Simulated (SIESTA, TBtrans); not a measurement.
# Transport through 2 layers of Ni in Cu(100), on the host's in-plane sites (relaxed at zero bias, lead layers held), part 3 of 3

Which level of theory is enough for the transmission of 2 layers of Ni in Cu(100), on the host's in-plane sites (relaxed at zero bias, lead layers held)? The current runs along the third cell vector; the first and last atoms are layers of the leads.

SIESTA 5.4.2 and TBtrans 5.4.2; PBE, numerical atomic orbitals (DZP), PseudoDojo norm-conserving files converted to PSML; other levels are named step by step (the session's first sound run).

So far, conductance (G₀): step 5 (transmission at zero bias, case PBE, DZP, periodic) 0.649.

In doubt: a PseudoDojo file used here is known to give poor structures and forces (steps 6, 7), which bears on pressures, cells, forces and phonons.

**6. The junction at zero bias, case basis SZP**

This step: PBE, numerical atomic orbitals (SZP), PseudoDojo norm-conserving files converted to PSML; periodic run of the junction (SIESTA 5.4.2).

Changed here: basis SZP. A smaller basis is cheaper as a rule and a larger one more complete; the conductance shows what that is worth. The electrode was run again at this level first.

DEV.fdf

```
SystemLabel DEV
NumberOfAtoms 14
NumberOfSpecies 2
%block ChemicalSpeciesLabel
  1 29 Cu
  2 28 Ni
%endblock ChemicalSpeciesLabel
LatticeConstant 1.0 Ang
%block LatticeVectors
  2.573869 0.000000 0.000000
  0.000000 2.573869 0.000000
  0.000000 0.000000 25.131738
%endblock LatticeVectors
AtomicCoordinatesFormat Ang
%block AtomicCoordinatesAndAtomicSpecies
  0.000000 0.000000 0.910000 1
  1.286934 1.286934 2.730000 1
  0.000000 0.000000 4.550000 1
  1.286934 1.286934 6.370000 1
  -0.000000 -0.000000 8.198563 1
  1.286940 1.286940 9.982666 1
  -0.000000 -0.000000 11.741929 2
  1.286934 1.286934 13.390036 2
  0.000000 0.000000 15.149052 1
  1.286934 1.286934 16.933111 1
  0.000000 0.000000 18.761738 1
  1.286934 1.286934 20.581738 1
  0.000000 0.000000 22.401738 1
  1.286934 1.286934 24.221738 1
%endblock AtomicCoordinatesAndAtomicSpecies
%block DM.InitSpin
  7 0.70
  8 0.70
%endblock DM.InitSpin
XC.Functional GGA
XC.Authors PBE
PAO.BasisSize SZP
PAO.EnergyShift 0.01 Ry
PAO.SplitNorm 0.15
Mesh.Cutoff 300 Ry
ElectronicTemperature 300 K
Spin polarized
MaxSCFIterations 200
SCF.MustConverge true
SCF.DM.Tolerance 0.0001
SCF.H.Tolerance 0.001 eV
SCF.Mixer.Method Pulay
SCF.Mixer.Weight 0.05
SCF.Mixer.History 10
WriteMullikenPop 1
%block kgrid.MonkhorstPack
  10 0 0 0.0
  0 10 0 0.0
  0 0 2 0.0
%endblock kgrid.MonkhorstPack
%block TS.Elecs
  Left
  Right
%endblock TS.Elecs
%block TS.Elec.Left
  HS ELEC.TSHS
  DM-init bulk
  chemical-potential Left
  semi-inf-direction -A3
  electrode-position 1
  bulk true
  Eta 0.0001 eV
  Out-of-core true
  tbt.Out-of-core false
%endblock TS.Elec.Left
%block TS.Elec.Right
  HS ELEC.TSHS
  DM-init bulk
  chemical-potential Right
  semi-inf-direction +A3
  electrode-position end -1
  bulk true
  Eta 0.0001 eV
  Out-of-core true
  tbt.Out-of-core false
%endblock TS.Elec.Right
%block TS.ChemPots
  Left
  Right
%endblock TS.ChemPots
%block TS.ChemPot.Left
  mu V/2
  contour.eq
    begin
      C-Left
      T-Left
    end
%endblock TS.ChemPot.Left
%block TS.Contour.C-Left
  part circle
  from -130.0 eV + V/2 to -10 kT + V/2
  points 40
  method g-legendre
%endblock TS.Contour.C-Left
%block TS.Contour.T-Left
  part tail
  from prev to inf
  points 10
  method g-fermi
%endblock TS.Contour.T-Left
%block TS.ChemPot.Right
  mu -V/2
  contour.eq
    begin
      C-Right
      T-Right
    end
%endblock TS.ChemPot.Right
%block TS.Contour.C-Right
  part circle
  from -130.0 eV - V/2 to -10 kT - V/2
  points 40
  method g-legendre
%endblock TS.Contour.C-Right
%block TS.Contour.T-Right
  part tail
  from prev to inf
  points 10
  method g-fermi
%endblock TS.Contour.T-Right
TS.Elecs.Neglect.Principal true
TS.Contours.Eq.Pole 2.5 eV
%block TS.Contours.nEq
  neq
%endblock TS.Contours.nEq
%block TS.Contour.nEq.neq
  part line
  from -|V|/2 - 5 kT to |V|/2 + 5 kT
  delta 0.02 eV
  method mid-rule
%endblock TS.Contour.nEq.neq
Diag.ParallelOverK true
SaveElectrostaticPotential true
DM.UseSaveDM true
SolutionMethod diagon
TS.HS.Save true
```

Started as:

```console
> OMP_NUM_THREADS=1 mpirun -n 4 siesta DEV.fdf > szp.scf0.out
```

Output:

```text
[...]
initatomlists: Number of atoms, orbitals, and projectors:     14   182   252
siesta: k-grid: Number of k-points = 116
Attempting to read DM from file... Failed...
InitMesh: MESH = 30 x 30 x 270 = 243000
[...]
iscf     Eharris(eV)        E_KS(eV)     FreeEng(eV)     dDmax    Ef(eV) dHmax(eV)
[...]
scf:   39   -71024.088431   -71024.088433   -71024.105750  0.000034 -1.416410  0.001358
   scf:   40   -71024.088432   -71024.088432   -71024.105750  0.000007 -1.416407  0.001242
   scf:   41   -71024.088435   -71024.088434   -71024.105750  0.000014 -1.416396  0.001270
   scf:   42   -71024.088446   -71024.088440   -71024.105750  0.000067 -1.416362  0.000620
[...]
SCF Convergence by DM+H criterion
max |DM_out - DM_in|         :     0.0000669323
max |H_out - H_in|      (eV) :     0.0006200539
SCF cycle converged after 42 iterations
siesta:         Total =  -71024.088440
siesta:         Fermi =      -1.416362
Job completed
```

It took 1.8 min on 4 MPI ranks of Arm Neoverse V1, shared host; peak memory 0.81 GiB.

This step gave:

```
free energy  : -71024.1058 eV
Fermi energy : -1.416 eV
orbitals     : 182
```

Mulliken moment by atom:

```
atom  Mulliken moment (μB)
 Cu1                 0.004
 Cu2                 0.003
 Cu3                 0.003
 Cu4                -0.001
 Cu5                 0.000
 Cu6                -0.028
 Ni7                 0.599
 Ni8                 0.599
 Cu9                -0.028
Cu10                 0.000
Cu11                -0.001
Cu12                 0.003
Cu13                 0.003
Cu14                 0.004
```

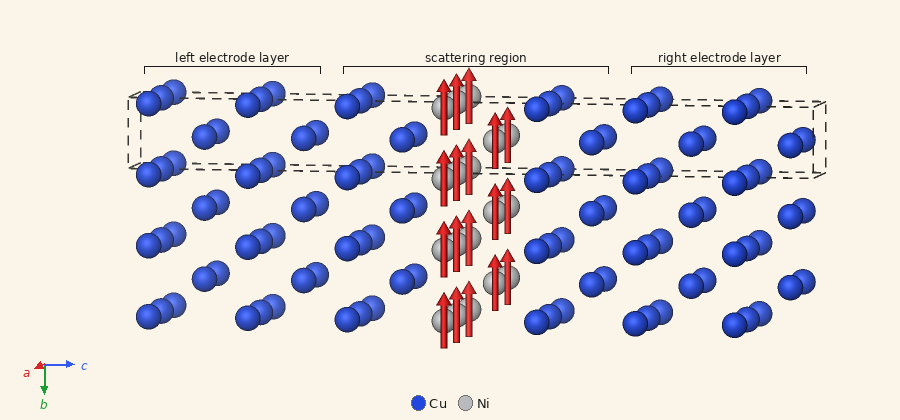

Mulliken moment as arrows, the longest 0.599 μB. Up and down stand for the sign. Arrows give size and sign along the axis of quantisation, drawn up and down the page. 2×3×1 cells are drawn. Some periodic images of atoms are drawn too.

The largest force on an atom between the electrode layers is 0.41 eV/Å.

**7. T(E) at 0 V, case basis SZP**

This step: PBE, numerical atomic orbitals (SZP), PseudoDojo norm-conserving files converted to PSML; Hamiltonian of the periodic cell between leads' self-energies (TBtrans 5.4.2).

TBT.fdf

```
TS.Voltage 0 eV
TBT.HS DEV.TSHS
%block TBT.k
  20 0 0 0.0
  0 20 0 0.0
  0 0 1 0.0
%endblock TBT.k
%block TBT.Contour.line
  from -1.02 eV to 1.02 eV
  delta 0.04 eV
  method mid-rule
%endblock TBT.Contour.line
TBT.T.Bulk true
TBT.DOS.Gf true
TBT.T.Eig 0
TBT.Elecs.Eta 0.0001 eV
%include DEV.fdf
```

Started as:

```console
> OMP_NUM_THREADS=1 mpirun -n 4 tbtrans TBT.fdf > szp.tbt0.out
```

Output:

```text
[set-up: chosen lines alone; mixer, timer, moment and ruler lines and repeats of a warning are left out throughout]
                           *  WELCOME TO TBtrans  *
reinit: Reading from file TBT.fdf
reinit: System Label: DEV
tbt: Number of transport k-points = 202
tbt: Electronic temperature (reference)             =  300.0000 K
tbt: No applied bias
tbt:           >> Electrodes <<
tbt: >> Left
tbt:   Chemical shift                               =    0.000000 eV
tbt:   Electronic temperature                       =  300.000000 K
[...]
Left principal cell is perfect!
 Right principal cell is perfect!
Region (6): [A]-device
  [ 5 -- 10 ]
  [ 1 -- 4 ]
  [ 5 -- 8 ]
  [ 11 -- 14 ]
  [ 7 -- 10 ]
Region (3): [TRI] device region
tbt: [memory] sum of electrode and sparse: 3.210 MB
tbt: Estimated file size of DEV.TBT_UP.nc: 7.280 MB
[...]
Currents (ensure entire Fermi function window):
Left -> Right, V [V] / I [A]:  0.00000     V /  0.00000     A
Left -> Right, V [V] / P [W]:  0.00000     V /  0.00000     W
[...]
tbt: Estimated file size of DEV.TBT_DN.nc: 7.280 MB
[...]
Currents (ensure entire Fermi function window):
Left -> Right, V [V] / I [A]:  0.00000     V /  0.00000     A
Left -> Right, V [V] / P [W]:  0.00000     V /  0.00000     W
```

It took 97 s on 4 MPI ranks; peak memory 0.25 GiB.

Numbers from this step:

| Quantity | Value |
| --- | --- |
| transmission of spin up | 0.8198 |
| transmission of spin down | 0.4973 |
| open channels, spin up | 0.9121 |
| open channels, spin down | 0.9121 |
| conductance | 0.6611 G₀ |
| conductance per area | 7.73e14 S/m² |

Each spin. Transmission against energy, zero at the Fermi level:

```
energy (eV)     up   down
     -1.000  0.413  0.416
     -0.800  0.516  0.449
     -0.720  0.551  0.442
     -0.600  0.603  0.376
     -0.400  0.726  0.442
     -0.200  0.747  0.428
      0.000  0.820  0.497
      0.200  0.861  0.657
      0.400  0.888  0.768
      0.600  0.899  0.823
      0.800  0.878  0.831
      1.000  0.916  0.858
```

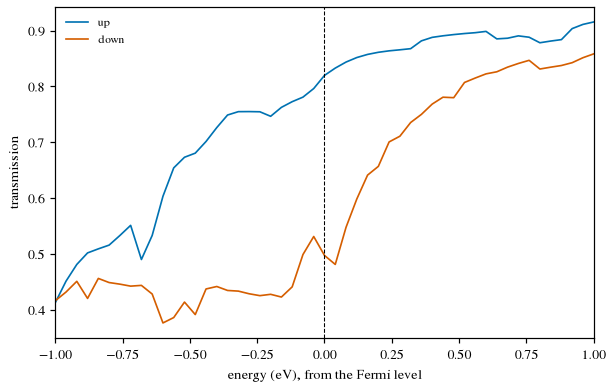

Transmission against energy.

The conductance is 0.661 G0, 1.9 % over that of the case PBE, DZP, periodic. Per area that is a resistance of 0.00129 Ω µm².

**8. Levels compared**

This step: transmission of one junction over levels of basis, functional and code, with cost (SIESTA post-processed).

The levels are set side by side. They share one geometry, unless a row names other leads, so they differ by the settings that each row names.

Times from shared hosts. Ladder, by row:

```
             level  program  T at E_F, sum over listed spins  conductance (G0)  r.m.s. of T(E) from the first row  core-minutes, all zero-bias steps
PBE, DZP, periodic  TBtrans                             1.26            0.6486                                  0                              34.05
         basis SZP  TBtrans                            1.317            0.6611                            0.04203                              14.86
```

1e-10 stands for smaller values and for energies where a level's lead has no channel. Transmission against energy, zero at the Fermi level:

```
energy (eV)  PBE, DZP, periodic  basis SZP
     -1.000               0.835      0.829
     -0.840                1.01      0.965
     -0.720                1.03      0.994
     -0.680                1.01      0.934
     -0.520                1.12       1.09
     -0.400                1.21       1.17
     -0.240                1.26       1.18
     -0.080                1.32       1.28
     -0.040                1.33       1.33
      0.000                1.26       1.32
      0.080                1.37       1.39
      0.240                1.52       1.56
      0.400                1.63       1.66
      0.520                1.67       1.70
      0.680                1.68       1.72
      0.840                1.70       1.72
      1.000                1.75       1.77
```

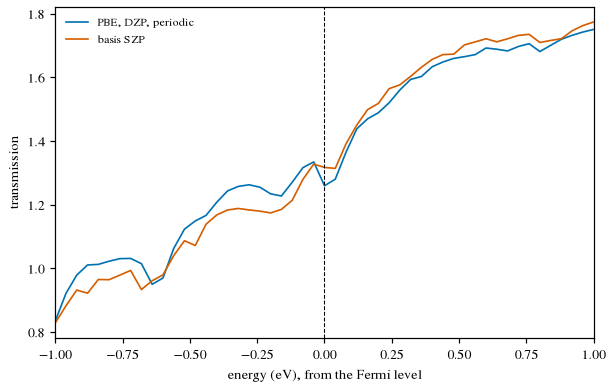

Transmission against energy.

**9. What came out**

* conductance, PBE, DZP, periodic: 0.649 G₀
* conductance, basis SZP: 0.661 G₀
* largest force component left on a free atom in the relaxation shown, at its settings: 0.0661 eV/Å

In words: The conductance is 0.649 G0 by PBE, DZP, periodic and spans 0.649 (PBE, DZP, periodic) to 0.661 G0 (basis SZP) over the 2 levels of the ladder counted here; side tests aren't counted. So the choice hardly matters here. In the case PBE, DZP, periodic the junction passes 72 % of what the lead's channels allow. Its spin polarisation (up − down)/(up + down) at the Fermi level is 23 %, and it runs from 15 to 23 % within 0.08 eV. Among rungs that give a conductance the cost spans 15 to 34 core-minutes on shared hosts, where costs within about 30 % count as alike and the number of cycles enters too; among the ladder's rungs the cheapest within 10 % of the conductance by PBE, DZP, periodic is basis SZP, a match at the Fermi level that need not hold over the whole curve. The transverse mesh and the energy step were not refined, so the conductance is not shown to be converged. The join to the bulk electrodes is poor in 1 of the transmission runs shown, as the density of states beside them shows, so differences of a few per cent between cases aren't significant. The film keeps the host's in-plane lattice and layer stacking, a strained phase that need not be stable. Of the session's 8 records, 1 is not shown: repeated electrode runs and relaxations, cycles of the same form as earlier ones, some side tests of settings, or summaries that rest on unsound runs.

[Logs are printed without paths, hosts, clocks, repeated set-up lines and the standing remarks that a program may print on its own settings, such as how far it seeks lower states.]

[Hosts, paths, dates, database ids (printed as entryN), source tags and the programs' standing remarks are cut or masked in the printed files.]

[The hand estimate by Mott's formula is printed only where it lies within 25 % of the full integral.]
